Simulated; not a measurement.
# Li3Y: which structure is lowest, part 2 of 4

Aim: relax 2 candidate structures of Li3Y by the same steps and rank them by energy.

DFT PBE, scalar-relativistic, plane waves, PAW. The steps go on from the part before.

## Step 3: Relaxing cell and atoms (candidate A)

input.yaml

```yaml
crystal:
  lattice:
    - [3.4968358114, -5.3931891334, 0.0]
    - [3.4968358114, 5.3931891334, 0.0]
    - [0.0, 0.0, 4.8024403237]
  atoms:
    - { symbol: Li, position: [0.1751, 0.8249, 0.25] }
    - { symbol: Li, position: [0.8249, 0.1751, 0.75] }
    - { symbol: Li, position: [0.1179, 0.3079, 0.25] }
    - { symbol: Li, position: [0.8821, 0.6921, 0.75] }
    - { symbol: Li, position: [0.3079, 0.1179, 0.75] }
    - { symbol: Li, position: [0.6921, 0.8821, 0.25] }
    - { symbol: "Y", position: [0.6321, 0.3679, 0.25] }
    - { symbol: "Y", position: [0.3679, 0.6321, 0.75] }
basis:
  ecutwfc: 420
kpoints:
  mp_grid: { grid: [6, 6, 8] }
hamiltonian:
  xc: pbe
scf:
  occupations: { method: gaussian, width: 0.1 }
output:
  forces: true
  stress: true
  eigenvalues: true
relax:
  adjacent_minimum: "off"
  f_tol: 0.01
  max_steps: 80
  cell: { stress_tol: 0.05 }
```

Run with:

```sh
$ dft run input.yaml --threads 1 --pin off --max-ram 2560MiB --backend cpu --events-out ev --progress --plain --runs-dir out
```

The program printed:

```text
Warning: RAYON_NUM_THREADS=1 ignored (pool sized by the plan → 1); use --threads N
Engine: dft, aarch64-unknown-linux-gnu
Pseudopotentials: kind: paw
Pseudopotential: Li, paw, valence charge 3, recommended cutoff 420 eV (normal), Li.paw
Pseudopotential: Y, paw, valence charge 11, recommended cutoff 420 eV (normal), Y.paw
Functional definition: PBE
  parameter kappa = 0.804
  parameter beta = 0.06672455060314922
  exchange = pbe_x(kappa = kappa, mu = beta*pi^2/3)
  correlation = pbe_c(beta = beta)
Crystal: 8 atoms, lattice volume = 181.139 Å³
Basis set: ecut = 420 eV, 3553 PW (Γ), exchange–correlation on 90×90×72 points (8 copies of the dense FFT grid, shifted against one another)
Bands: 28, of which v1, the nominal top of the filled ones, is band 20 counted from 1 (19 counted from 0)
Symmetry: 8 space group operations
Space group: Cmcm (ITA 63), of the structure as read, at distance tolerance 5.7e-5 Å
k-points: 65 of 288
Non-local potential: Li, projectors of the file, l = 0: 3, l = 1: 2, l = 2: 1
Non-local potential: Y, projectors of the file, l = 0: 3, l = 1: 2, l = 2: 2, l = 3: 1
PAW form: soft (Blöchl's): semilocal exchange-correlation on the pseudo side does not see the compensation charge
PAW one-centre angular grid: Li, 110 points (default); XC on 64 Gauss nodes
PAW one-centre angular grid: Y, 590 points (default); XC on 64 Gauss nodes
Initial density: superposition of atomic densities (neutral atoms: chi_scale 0, normalization atom), corrected by the library's trained network
Initial wavefunctions: pseudopotential atomic-orbital guess
Functional: x = pbe(κ = 0.804, μ = 0.2195149727645171), c = pbe(β = 0.06672455060314922)
SCF iter   1: F=—  HF=-8924.126668 eV  |F-HF|=—  |Δ(HF+E_count)|=         —  Δρ=2.08e-3  dr2=1.32e-2  ethr=1.77e-3  ⟨swp⟩=6.2  Hψ=8268  notcnv=0
preconditioner: auto → Kerker (q_TF=auto, 2.121 Å⁻¹)  [metal: Δε(μ)=0.011 eV  Ē_g=2.509 eV  σ=0.100 eV  W_gap=0.06  n_scr=26 (ndim 8)  ℏωp=9.6 eV  f_vac=0.000  D(μ)=8.20/eV (n_scr^D=70)]
SCF iter   2: F=—  HF=-8924.126367 eV  |F-HF|=—  |Δ(HF+E_count)|=   3.01e-4  Δρ=1.28e-3  dr2=5.05e-3  ethr=3.30e-5  ⟨swp⟩=1.0  Hψ=2344  notcnv=0
SCF iter   3: F=—  HF=-8924.126413 eV  |F-HF|=—  |Δ(HF+E_count)|=   4.59e-5  Δρ=1.73e-4  dr2=9.46e-5  ethr=1.26e-5  ⟨swp⟩=2.0  Hψ=2016  notcnv=0
SCF iter   4: F=—  HF=-8924.126391 eV  |F-HF|=—  |Δ(HF+E_count)|=   2.17e-5  Δρ=5.95e-5  dr2=1.07e-5  ethr=2.36e-7  ⟨swp⟩=1.6  Hψ=1863  notcnv=0
SCF iter   5: F=—  HF=-8924.126390 eV  |F-HF|=—  |Δ(HF+E_count)|=   1.08e-6  Δρ=9.88e-6  dr2=3.03e-7  ethr=2.67e-8  ⟨swp⟩=2.0  Hψ=2020  notcnv=0
SCF iter   6: F=-8924.126390 eV  HF=-8924.126390 eV  |F-HF|=6.03e-9  |Δ(HF+E_count)|=   1.69e-8  Δρ=2.16e-6  dr2=1.70e-8  ethr=2.50e-10  ⟨swp⟩=8.1  Hψ=6897  notcnv=0
SCF 1 converged in 6 iterations: F = -8924.126390 eV  dr2 = 1.70e-8
relax step   1: F+E_penalty+E_count = -8924.12638979 eV  Δ(F+E_penalty+E_count) = +0.000e0 eV  max|allowed force component| = 1.891e-1 eV/Å  Δτ_max = 0.0000 Å  P = +1.218 GPa  Ω = 181.139 Å³  (6 SCF iters, dr2 threshold 1.00e-7 eV, accepted)
Crystal: 8 atoms, lattice volume = 193.963 Å³
Basis set: ecut = 420 eV, 3767 PW (Γ), exchange–correlation on 90×90×72 points (8 copies of the dense FFT grid, shifted against one another)
Initial density: handed on by an earlier stage of this run
Initial wavefunctions: those handed on with the density
iter 1 solved again at ethr=9.20e-4 eV; its pass at ethr=3.10e-3 eV (dr2=3.68e-1 eV) is discarded
SCF iter   1: F=—  HF=-8924.254578 eV  |F-HF|=—  |Δ(HF+E_count)|=         —  Δρ=6.07e-3  dr2=3.73e-1  ethr=9.20e-4  ⟨swp⟩=1.0  Hψ=9596  notcnv=0
preconditioner: auto → Kerker (q_TF=auto, 2.097 Å⁻¹)  [metal: Δε(μ)=0.005 eV  Ē_g=2.444 eV  σ=0.100 eV  W_gap=0.03  n_scr=30 (ndim 8)  ℏωp=9.2 eV  f_vac=0.000  D(μ)=8.18/eV (n_scr^D=70)]
SCF iter   2: F=—  HF=-8924.206954 eV  |F-HF|=—  |Δ(HF+E_count)|=   4.76e-2  Δρ=3.64e-3  dr2=1.33e-1  ethr=9.20e-4  ⟨swp⟩=1.0  Hψ=1820  notcnv=0
SCF iter   3: F=—  HF=-8924.178389 eV  |F-HF|=—  |Δ(HF+E_count)|=   2.86e-2  Δρ=6.72e-4  dr2=3.41e-3  ethr=3.33e-4  ⟨swp⟩=2.0  Hψ=2099  notcnv=0
SCF iter   4: F=—  HF=-8924.177562 eV  |F-HF|=—  |Δ(HF+E_count)|=   8.27e-4  Δρ=1.26e-4  dr2=4.95e-5  ethr=8.53e-6  ⟨swp⟩=2.0  Hψ=2197  notcnv=0
SCF iter   5: F=—  HF=-8924.177526 eV  |F-HF|=—  |Δ(HF+E_count)|=   3.66e-5  Δρ=3.77e-5  dr2=4.47e-6  ethr=1.24e-7  ⟨swp⟩=2.6  Hψ=2577  notcnv=0
SCF iter   6: F=-8924.177525 eV  HF=-8924.177526 eV  |F-HF|=6.71e-8  |Δ(HF+E_count)|=   9.27e-8  Δρ=8.00e-6  dr2=2.47e-7  ethr=2.00e-9  ⟨swp⟩=6.5  Hψ=7385  notcnv=0
SCF 2 converged in 6 iterations: F = -8924.177525 eV  dr2 = 2.47e-7
relax step   2: F+E_penalty+E_count = -8924.17752544 eV  Δ(F+E_penalty+E_count) = -5.114e-2 eV  max|allowed force component| = 1.788e-1 eV/Å  Δτ_max = 0.1441 Å  P = -0.430 GPa  Ω = 193.963 Å³  energy of the carried Pulay correction = -1.710e-4 eV  (6 SCF iters, dr2 threshold 8.00e-7 eV, accepted)
Crystal: 8 atoms, lattice volume = 190.159 Å³
Basis set: ecut = 420 eV, 3733 PW (Γ), exchange–correlation on 90×90×72 points (8 copies of the dense FFT grid, shifted against one another)
iter 1 solved again at ethr=1.03e-4 eV; its pass at ethr=3.10e-3 eV (dr2=4.13e-2 eV) is discarded
SCF iter   1: F=—  HF=-8924.225953 eV  |F-HF|=—  |Δ(HF+E_count)|=         —  Δρ=2.20e-3  dr2=3.49e-2  ethr=1.03e-4  ⟨swp⟩=1.0  Hψ=9070  notcnv=0
preconditioner: auto → Kerker (q_TF=auto, 2.104 Å⁻¹)  [metal: Δε(μ)=0.002 eV  Ē_g=2.442 eV  σ=0.100 eV  W_gap=0.01  n_scr=26 (ndim 8)  ℏωp=9.3 eV  f_vac=0.000  D(μ)=8.26/eV (n_scr^D=70)]
SCF iter   2: F=—  HF=-8924.221424 eV  |F-HF|=—  |Δ(HF+E_count)|=   4.53e-3  Δρ=1.34e-3  dr2=1.40e-2  ethr=8.74e-5  ⟨swp⟩=1.0  Hψ=1820  notcnv=0
SCF iter   3: F=—  HF=-8924.218393 eV  |F-HF|=—  |Δ(HF+E_count)|=   3.03e-3  Δρ=2.21e-4  dr2=2.64e-4  ethr=3.49e-5  ⟨swp⟩=2.0  Hψ=2127  notcnv=0
SCF iter   4: F=—  HF=-8924.218283 eV  |F-HF|=—  |Δ(HF+E_count)|=   1.11e-4  Δρ=4.49e-5  dr2=6.80e-6  ethr=6.59e-7  ⟨swp⟩=2.0  Hψ=2194  notcnv=0
SCF iter   5: F=-8924.218282 eV  HF=-8924.218282 eV  |F-HF|=1.42e-7  |Δ(HF+E_count)|=   5.56e-7  Δρ=1.50e-5  dr2=7.41e-7  ethr=2.00e-9  ⟨swp⟩=6.3  Hψ=7719  notcnv=0
SCF 3 converged in 5 iterations: F = -8924.218282 eV  dr2 = 7.41e-7
relax step   3: F+E_penalty+E_count = -8924.21828183 eV  Δ(F+E_penalty+E_count) = -4.076e-2 eV  max|allowed force component| = 2.324e-2 eV/Å  Δτ_max = 0.0740 Å  P = -0.060 GPa  Ω = 190.159 Å³  energy of the carried Pulay correction = -1.215e-4 eV  (5 SCF iters, dr2 threshold 8.00e-7 eV, accepted)
[... from here on, the SCF cycles and remarks between the steps are left out ...]
relax step   4: F+E_penalty+E_count = -8924.22567741 eV  Δ(F+E_penalty+E_count) = -7.396e-3 eV  max|allowed force component| = 2.756e-2 eV/Å  Δτ_max = 0.0519 Å  P = -0.017 GPa  Ω = 190.165 Å³  energy of the carried Pulay correction = -1.216e-4 eV  (5 SCF iters, dr2 threshold 1.78e-7 eV, accepted)
relax step   5: F+E_penalty+E_count = -8924.23159069 eV  Δ(F+E_penalty+E_count) = -5.913e-3 eV  max|allowed force component| = 2.279e-2 eV/Å  Δτ_max = 0.0807 Å  P = -0.004 GPa  Ω = 189.990 Å³  energy of the carried Pulay correction = -1.193e-4 eV  (5 SCF iters, dr2 threshold 4.75e-8 eV, accepted)
relax step   6: F+E_penalty+E_count = -8924.24318936 eV  Δ(F+E_penalty+E_count) = -1.160e-2 eV  max|allowed force component| = 2.400e-2 eV/Å  Δτ_max = 0.1950 Å  P = +0.019 GPa  Ω = 189.596 Å³  energy of the carried Pulay correction = -1.141e-4 eV  (6 SCF iters, dr2 threshold 1.04e-7 eV, accepted)
relax step   7: F+E_penalty+E_count = -8924.24370399 eV  Δ(F+E_penalty+E_count) = -5.146e-4 eV  max|allowed force component| = 7.333e-2 eV/Å  Δτ_max = 0.1963 Å  P = +0.063 GPa  Ω = 188.675 Å³  energy of the carried Pulay correction = -1.019e-4 eV  (6 SCF iters, dr2 threshold 3.30e-7 eV, accepted)
relax step   8: F+E_penalty+E_count = -8924.27824649 eV  Δ(F+E_penalty+E_count) = -3.454e-2 eV  max|allowed force component| = 7.898e-2 eV/Å  Δτ_max = 0.0701 Å  P = +0.186 GPa  Ω = 187.232 Å³  energy of the carried Pulay correction = -8.274e-5 eV  (5 SCF iters, dr2 threshold 3.36e-7 eV, accepted)
relax step   9: F+E_penalty+E_count = -8924.29837487 eV  Δ(F+E_penalty+E_count) = -2.013e-2 eV  max|allowed force component| = 2.707e-1 eV/Å  Δτ_max = 0.0876 Å  P = -0.103 GPa  Ω = 187.654 Å³  energy of the carried Pulay correction = -8.837e-5 eV  (6 SCF iters, dr2 threshold 8.00e-7 eV, accepted)
relax step  10: F+E_penalty+E_count = -8924.35719594 eV  Δ(F+E_penalty+E_count) = -5.882e-2 eV  max|allowed force component| = 1.133e-1 eV/Å  Δτ_max = 0.0727 Å  P = +0.173 GPa  Ω = 186.284 Å³  energy of the carried Pulay correction = -7.004e-5 eV  (6 SCF iters, dr2 threshold 8.00e-7 eV, accepted)
relax step  11: F+E_penalty+E_count = -8924.41342429 eV  Δ(F+E_penalty+E_count) = -5.623e-2 eV  max|allowed force component| = 5.273e-2 eV/Å  Δτ_max = 0.0590 Å  P = +0.097 GPa  Ω = 184.566 Å³  energy of the carried Pulay correction = -4.687e-5 eV  (6 SCF iters, dr2 threshold 8.00e-7 eV, accepted)
relax step  12: F+E_penalty+E_count = -8924.47588165 eV  Δ(F+E_penalty+E_count) = -6.246e-2 eV  max|allowed force component| = 2.354e-2 eV/Å  Δτ_max = 0.0623 Å  P = +0.236 GPa  Ω = 181.421 Å³  energy of the carried Pulay correction = -3.892e-6 eV  (6 SCF iters, dr2 threshold 8.00e-7 eV, accepted)
relax step  13: F+E_penalty+E_count = -8924.50506618 eV  Δ(F+E_penalty+E_count) = -2.918e-2 eV  max|allowed force component| = 1.230e-1 eV/Å  Δτ_max = 0.0426 Å  P = +0.265 GPa  Ω = 179.412 Å³  energy of the carried Pulay correction = +2.397e-5 eV  (5 SCF iters, dr2 threshold 8.00e-7 eV, accepted)
relax step  14: F+E_penalty+E_count = -8924.41652804 eV  Δ(F+E_penalty+E_count) = +8.854e-2 eV  max|allowed force component| = 3.346e-1 eV/Å  Δτ_max = 0.1066 Å  P = -0.326 GPa  Ω = 182.328 Å³  energy of the carried Pulay correction = -1.637e-5 eV  (6 SCF iters, dr2 threshold 8.00e-7 eV, rejected (line search))
relax step  15: F+E_penalty+E_count = -8924.51274065 eV  Δ(F+E_penalty+E_count) = -7.674e-3 eV  max|allowed force component| = 1.655e-2 eV/Å  Δτ_max = 0.0192 Å  P = -0.143 GPa  Ω = 181.957 Å³  energy of the carried Pulay correction = -1.126e-5 eV  (9 SCF iters, accepted)
relax step  16: F+E_penalty+E_count = -8924.51321024 eV  Δ(F+E_penalty+E_count) = -4.696e-4 eV  max|allowed force component| = 1.697e-2 eV/Å  Δτ_max = 0.0135 Å  P = +0.074 GPa  Ω = 180.463 Å³  energy of the carried Pulay correction = +9.352e-6 eV  (6 SCF iters, dr2 threshold 1.33e-7 eV, accepted)
relax step  17: F+E_penalty+E_count = -8924.51376974 eV  Δ(F+E_penalty+E_count) = -5.595e-4 eV  max|allowed force component| = 1.826e-3 eV/Å  Δτ_max = 0.0075 Å  P = +0.001 GPa  Ω = 180.907 Å³  energy of the carried Pulay correction = +3.215e-6 eV  (6 SCF iters, dr2 threshold 4.25e-8 eV, accepted)
relax step  18: F+E_penalty+E_count = -8924.61365224 eV  Δ(F+E_penalty+E_count) = -9.988e-2 eV  max|allowed force component| = 3.697e-3 eV/Å  Δτ_max = 0.0000 Å  P = +0.575 GPa  Ω = 180.907 Å³  stress off target by 1.60e0 GPa  SCF on the basis re-selected at this cell (its energy is not comparable with the rows above)  (8 SCF iters)
relax step  19: F+E_penalty+E_count = -8924.66092179 eV  Δ(F+E_penalty+E_count) = -4.727e-2 eV  max|allowed force component| = 4.878e-2 eV/Å  Δτ_max = 0.0173 Å  P = +0.182 GPa  Ω = 184.694 Å³  energy of the carried Pulay correction = -5.747e-5 eV  (5 SCF iters, dr2 threshold 8.00e-7 eV, accepted)
relax step  20: F+E_penalty+E_count = -8924.67118659 eV  Δ(F+E_penalty+E_count) = -1.026e-2 eV  max|allowed force component| = 3.171e-2 eV/Å  Δτ_max = 0.0122 Å  P = +0.076 GPa  Ω = 186.840 Å³  energy of the carried Pulay correction = -9.047e-5 eV  (6 SCF iters, dr2 threshold 8.00e-7 eV, accepted)
relax step  21: F+E_penalty+E_count = -8924.67211694 eV  Δ(F+E_penalty+E_count) = -9.304e-4 eV  max|allowed force component| = 5.606e-3 eV/Å  Δτ_max = 0.0060 Å  P = +0.004 GPa  Ω = 187.311 Å³  energy of the carried Pulay correction = -9.662e-5 eV  (5 SCF iters, dr2 threshold 1.14e-7 eV, accepted)
Basis set: ecut = 420 eV, 3679 PW (Γ), exchange–correlation on 100×100×48 points (8 copies of the dense FFT grid, shifted against one another)
iter 1 solved again at ethr=1.98e-7 eV; its pass at ethr=3.10e-3 eV (dr2=7.94e-5 eV) is discarded
SCF iter   1: F=—  HF=-8924.671948 eV  |F-HF|=—  |Δ(HF+E_count)|=         —  Δρ=1.51e-4  dr2=1.07e-6  ethr=1.98e-7  ⟨swp⟩=2.6  Hψ=12466  notcnv=0
preconditioner: auto → Kerker (q_TF=auto, 2.109 Å⁻¹)  [metal: Δε(μ)=0.023 eV  Ē_g=2.593 eV  σ=0.100 eV  W_gap=0.13  n_scr=30 (ndim 8)  ℏωp=9.4 eV  f_vac=0.000  D(μ)=3.92/eV (n_scr^D=22)]
SCF iter   2: F=—  HF=-8924.672119 eV  |F-HF|=—  |Δ(HF+E_count)|=   1.71e-4  Δρ=7.64e-5  dr2=2.71e-7  ethr=2.68e-9  ⟨swp⟩=2.0  Hψ=3137  notcnv=0
SCF iter   3: F=—  HF=-8924.672182 eV  |F-HF|=—  |Δ(HF+E_count)|=   6.26e-5  Δρ=1.93e-6  dr2=4.87e-9  ethr=6.78e-10  ⟨swp⟩=2.0  Hψ=3151  notcnv=0
SCF iter   4: F=—  HF=-8924.672182 eV  |F-HF|=—  |Δ(HF+E_count)|=   2.28e-8  Δρ=5.12e-7  dr2=1.19e-9  ethr=1.22e-11  ⟨swp⟩=2.1  Hψ=2337  notcnv=0
SCF iter   5: F=-8924.672182 eV  HF=-8924.672182 eV  |F-HF|=3.64e-12  |Δ(HF+E_count)|=  4.73e-11  Δρ=1.30e-7  dr2=5.55e-11  ethr=1.00e-12  ⟨swp⟩=3.3  Hψ=5913  notcnv=0
SCF 22 converged in 5 iterations: F = -8924.672182 eV  dr2 = 5.55e-11
relax step  22: F+E_penalty+E_count = -8924.67218208 eV  Δ(F+E_penalty+E_count) = -6.514e-5 eV  max|allowed force component| = 5.513e-3 eV/Å  Δτ_max = 0.0000 Å  P = +0.004 GPa  Ω = 187.311 Å³  stress off target by 1.39e-2 GPa  SCF on the basis re-selected at this cell (its energy is not comparable with the rows above)  (5 SCF iters)
basis re-selected at this cell: Δ(F+E_penalty+E_count) = -6.514e-5 eV, ΔP = -0.000 GPa vs the last step (what re-selecting the basis moved, of the pressure what is left beyond the Pulay correction that the steps carried, after the strain that the cell walked since its last selection, with what the two solves' SCF thresholds leave and, on support functions, any second-order correction that the steps lacked; it is no measure of the basis error at this ecutwfc). The dense FFT grid was sized anew with the basis: this SCF ran on 50×50×24 points, the steps before it on 48×48×24, so part of this shift can come from that change (see relax.cell in the input reference). This SCF's stress stands 1.39e-2 GPa from its target on what of the cell is left free (relax.cell.stress_tol is 5.00e-2 GPa) and its largest allowed force component is 5.51e-3 eV/Å (relax.f_tol is 1.00e-2 eV/Å): within both
SCF converged after 5 iterations
Free energy (F): -8924.672182 eV
Harris-Foulkes:  -8924.672182 eV  (|F-HF|=3.64e-12)
Internal energy: -8924.652577 eV  (E = F + TS)
E sigma→0 (E₀):  -8924.662379 eV
Entropy (-TS):   -0.019605 eV (-2.451 meV/atom)
Fermi energy:    3.861999 eV
--- Per-component energies (eV) ---
  E_band       = -860.671410
  E_kinetic    = 736.098764
  E_local      = -2483.090005  (includes V_loc(G=0)·N_el)
  E_nonlocal   = -98.712319
  E_hartree    = 820.808232
  E_xc         = -405.795568
  E_vxc        = -474.184246  (∫ρ·V_xc dr)
  E_paw        = -5776.869777  (= ΣΔE_a)
  E_vpaw       = -182.400113  (= ΣTr[D̂ρ^β])
  E_aug_tail   = 0.000082  (compensation charges beyond the density's cutoff)
  E_ewald      = -1717.091986
  E_smearing   = -0.019605  (= −TS)
  E_closure    = 0.000000  (closes the sum)
  Σ components = -8924.672182   (vs F -8924.672182, Δ=0.00e0)
--- Forces (eV/Å), atoms counted from 1 ---
  atom   1  Li    -0.00000000     0.00131236     0.00000000
  atom   2  Li     0.00000000    -0.00131236     0.00000000
  atom   3  Li    -0.00270219    -0.00038242     0.00000000
  atom   4  Li     0.00270219     0.00038242     0.00000000
  atom   5  Li    -0.00270219     0.00038242     0.00000000
  atom   6  Li     0.00270219    -0.00038242     0.00000000
  atom   7  Y     -0.00000000     0.00551342     0.00000000
  atom   8  Y      0.00000000    -0.00551342     0.00000000
  max |Σ_I F_I| component: 4.34e-19 eV/Å
--- Stress (GPa, compression-positive) ---
        0.004562       0.000000      -0.000000
        0.000000      -0.005990       0.000000
       -0.000000       0.000000       0.013947
  P = ⅓ Tr σ = 0.0042 GPa (0.042 kbar)
--- Band table (eV; the first three rows and the last of 65) ---
  k-point 0: bands = ["-42.4130", "-42.3954", "-42.3567", "-42.3546", "-42.3522", "-42.3485", "-39.0179", "-38.9788", "-19.1663", "-19.0474", "-18.9968", "-18.8364", "-18.7826", "-18.7045", "-0.0620", "1.9870", "2.2425", "2.2707", "2.5195", "3.6087", "3.7158", "4.1469", "4.2652", "5.2381", "5.4024", "5.5906", "6.5453", "7.2548"]
  k-point 1: bands = ["-42.4120", "-42.3957", "-42.3563", "-42.3542", "-42.3521", "-42.3487", "-39.0110", "-38.9748", "-19.1518", "-19.0382", "-18.9913", "-18.8871", "-18.8011", "-18.7702", "0.1551", "2.2704", "2.4090", "2.4480", "2.6266", "3.7168", "3.8688", "4.1894", "4.2553", "5.2686", "5.5174", "5.6825", "6.1704", "6.5800"]
  k-point 2: bands = ["-42.4092", "-42.3968", "-42.3551", "-42.3534", "-42.3518", "-42.3493", "-38.9936", "-38.9658", "-19.1281", "-19.0329", "-19.0149", "-18.9790", "-18.9090", "-18.8234", "0.7462", "2.8008", "2.8606", "2.9171", "2.9798", "3.9753", "4.0579", "4.1750", "4.5046", "5.0728", "5.5481", "5.6226", "5.9002", "5.9057"]
  k-point 64: bands = ["-42.4018", "-42.4018", "-42.3518", "-42.3518", "-42.3518", "-42.3518", "-38.9610", "-38.9610", "-19.2315", "-19.2315", "-18.9716", "-18.9716", "-18.9075", "-18.9075", "2.7967", "2.7967", "3.1376", "3.1376", "3.4488", "3.4488", "4.4871", "4.4871", "4.6919", "4.6919", "5.0459", "5.0459", "6.0328", "6.0328"]
--- Relaxed structure (20 steps of the walk, 19 accepted, 2 SCFs on fresh bases) ---
  F+E_penalty+E_count = -8924.67218208 eV   max|allowed force component| = 5.513e-3 eV/Å   (the final SCF, on the basis selected at the relaxed cell)
  cell:  # Å, volume = 187.3109 Å³
    - [5.168411200131192, -5.288975354596079, 0.0]
    - [5.168411200131192, 5.288975354596079, 0.0]
    - [0.0, 0.0, 3.426135292612474]
  atoms:
    - { symbol: Li, position: [0.10342344223829825, 0.8965765577617016, 0.24999999999999997] }
    - { symbol: Li, position: [0.8965765577617016, 0.10342344223829825, 0.7499999999999999] }
    - { symbol: Li, position: [0.11014689697745911, 0.3527161570756058, 0.24999999999999997] }
    - { symbol: Li, position: [0.8898531030225406, 0.647283842924394, 0.7499999999999999] }
    - { symbol: Li, position: [0.3527161570756058, 0.11014689697745911, 0.7499999999999999] }
    - { symbol: Li, position: [0.647283842924394, 0.8898531030225406, 0.24999999999999997] }
    - { symbol: Y, position: [0.6392643757908135, 0.36073562420918637, 0.24999999999999997] }
    - { symbol: Y, position: [0.36073562420918637, 0.6392643757908135, 0.7499999999999999] }
```

Run time: 7.1 min. Hardware: 1 thread of Arm Neoverse V1, shared host; peak memory 0.6 GiB.

Step by step:

```
step  E - E(step 1) (eV/cell)  largest force component (eV/Å)  pressure (GPa)  volume (Å³)
   1                   0.0000                          0.1891            1.22       181.14
   2                  -0.0511                          0.1788           -0.43       193.96
   3                  -0.0919                          0.0232           -0.06       190.16
   4                  -0.0993                          0.0276           -0.02       190.16
   5                  -0.1052                          0.0228            0.00       189.99
   6                  -0.1168                          0.0240            0.02       189.60
   7                  -0.1173                          0.0733            0.06       188.67
   8                  -0.1519                          0.0790            0.19       187.23
   9                  -0.1720                          0.2707           -0.10       187.65
  10                  -0.2308                          0.1133            0.17       186.28
  11                  -0.2870                          0.0527            0.10       184.57
  12                  -0.3495                          0.0235            0.24       181.42
  13                  -0.3787                          0.1230            0.26       179.41
  14                  -0.2901                          0.3346           -0.33       182.33
  15                  -0.3864                          0.0165           -0.14       181.96
  16                  -0.3868                          0.0170            0.07       180.46
  17                  -0.3874                          0.0018            0.00       180.91
  18                  -0.4873                          0.0037            0.57       180.91
  19                  -0.5345                          0.0488            0.18       184.69
  20                  -0.5448                          0.0317            0.08       186.84
  21                  -0.5457                          0.0056            0.00       187.31
  22                  -0.5458                          0.0055            0.00       187.31
```

Step 1 is the start. Steps 18, 22 each repeat the geometry before them on a plane-wave basis chosen anew, so the energy can jump there without any move. Step 14 was tried and not accepted.

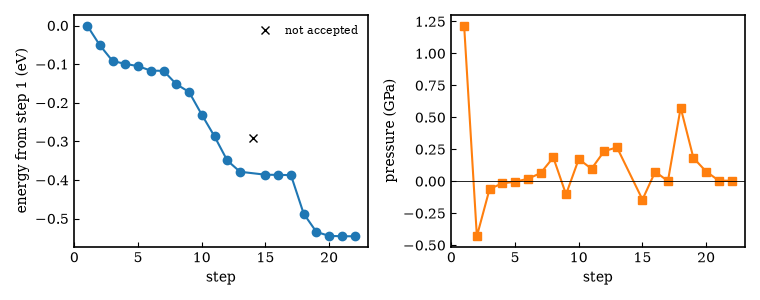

Energy and pressure along the relaxation.

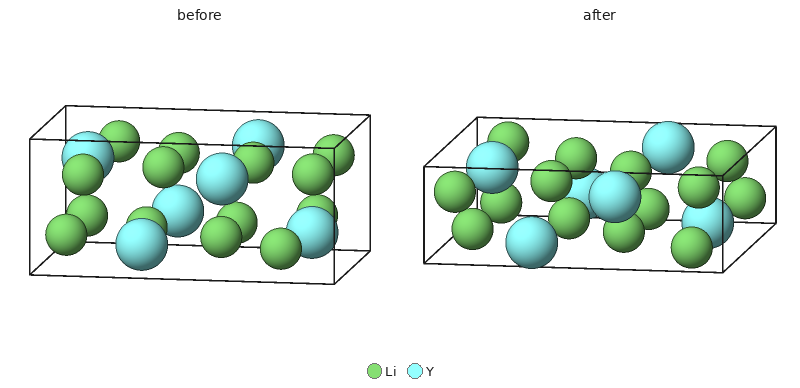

The structure before (left) and after (right) the relaxation, drawn at the same scale.

Lengths and angles in the start's conventional setting:

|  | before | after | change |
| --- | --- | --- | --- |
| a (Å) | 6.994 | 10.337 | +47.8 % |
| b (Å) | 10.786 | 10.578 | -1.9 % |
| c (Å) | 4.802 | 3.426 | -28.7 % |
| volume (Å³/atom) | 22.64 | 23.41 | +3.4 % |
| shortest distance (Å) | 2.955 | 2.779 | -5.9 % |
| space group (0.01 Å) | Cmcm | Cmcm | same |

The run keeps the 8 symmetry operations of the start, so it could not have lowered the symmetry.

[end of part 2 of 4]
